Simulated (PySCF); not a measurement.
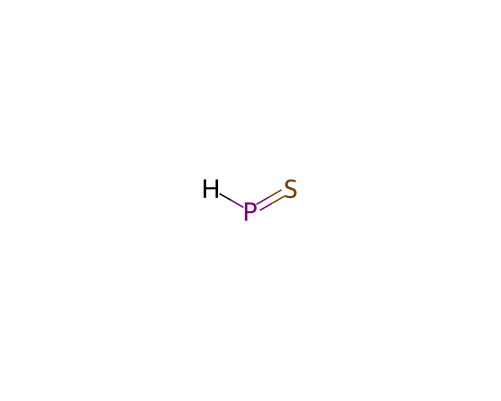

Structural formula above. The geometry was computed by an optimisation with PBE0-D3(BJ)/def2-SVP. No frequency run is at hand to confirm it as a minimum.

What does the molecule look like in three dimensions?

Formula HPS. SMILES: `P=S`. The point group is Cs. Coordination: 1 P bent.

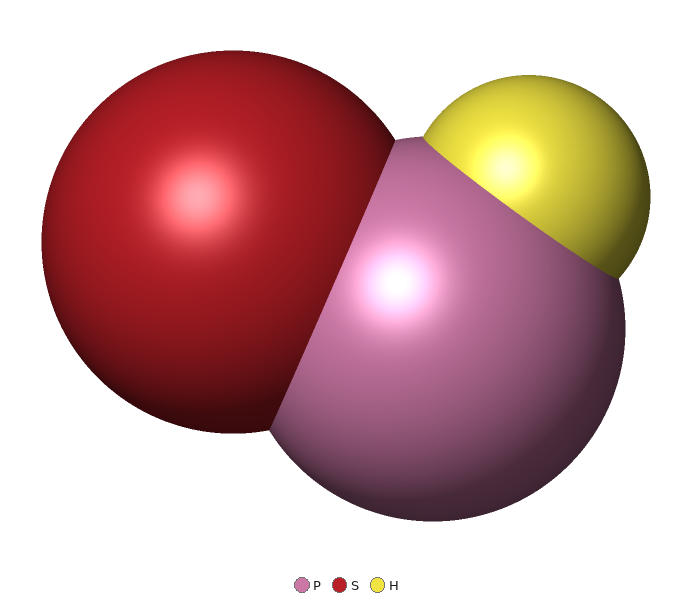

Timing: the PBE0-D3(BJ)/def2-SVP geometry optimisation behind this (3 atoms in its input) took 2.1 s on one thread (processor not recorded).
